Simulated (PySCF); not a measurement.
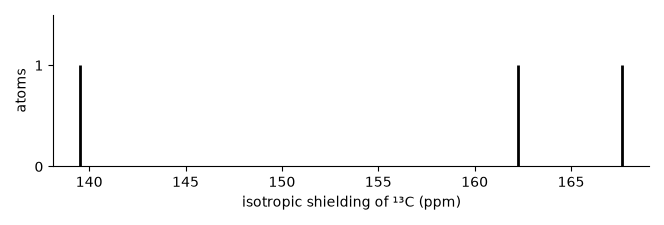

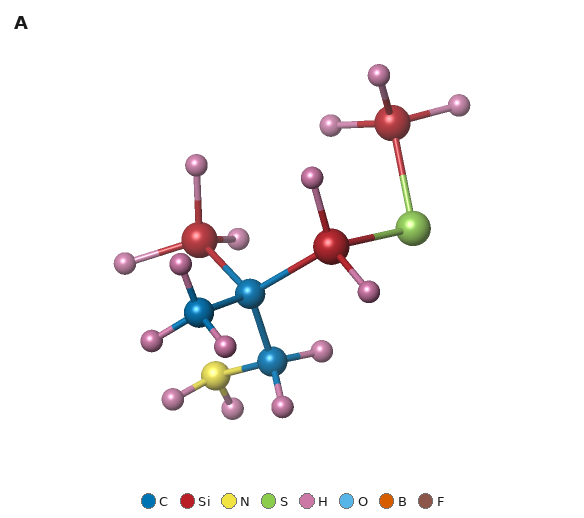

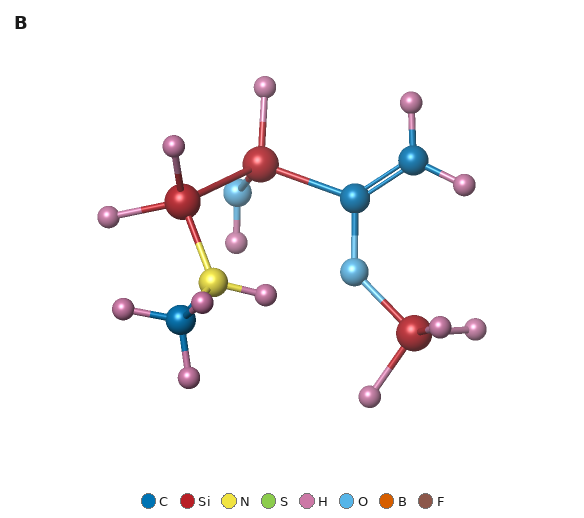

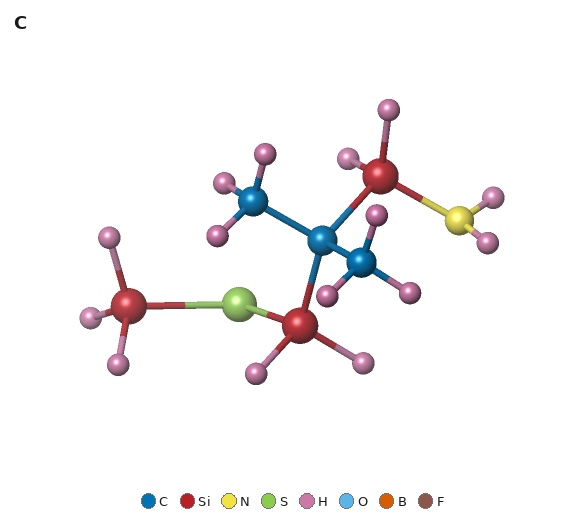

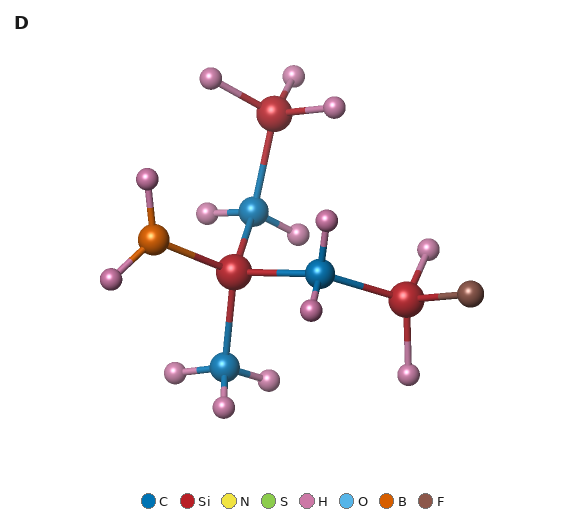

The sticks are computed shieldings of one of the molecules, for one fixed geometry (GFN2-xTB) with near-equal lines merged to their mean. Low shielding means a high chemical shift. Method: GIAO PBE0/pcSseg-1 NMR shielding, non-relativistic, gas phase (PySCF 2.14.0).

Question: Match the spectrum to a structure.

Answer: A, `C[C@]([SiH3])(CN)[SiH2]S[SiH3]`. Its 3 C atoms give lines at 139.5, 162.3, 167.7 ppm.

The geometry is semi-empirical. Around B, Si such bond lengths and angles can be off by a tenth of an ångström or more and by several degrees, and values that hang on the shape move with them.

Run times: 4 timed runs behind this (PBE0/pcSseg-1 NMR shielding; inputs of 22 to 23 atoms) needed 84 s to 1.9 min of wall time each, on one thread of Arm Neoverse N1. The hosts were shared, so the times are rough.
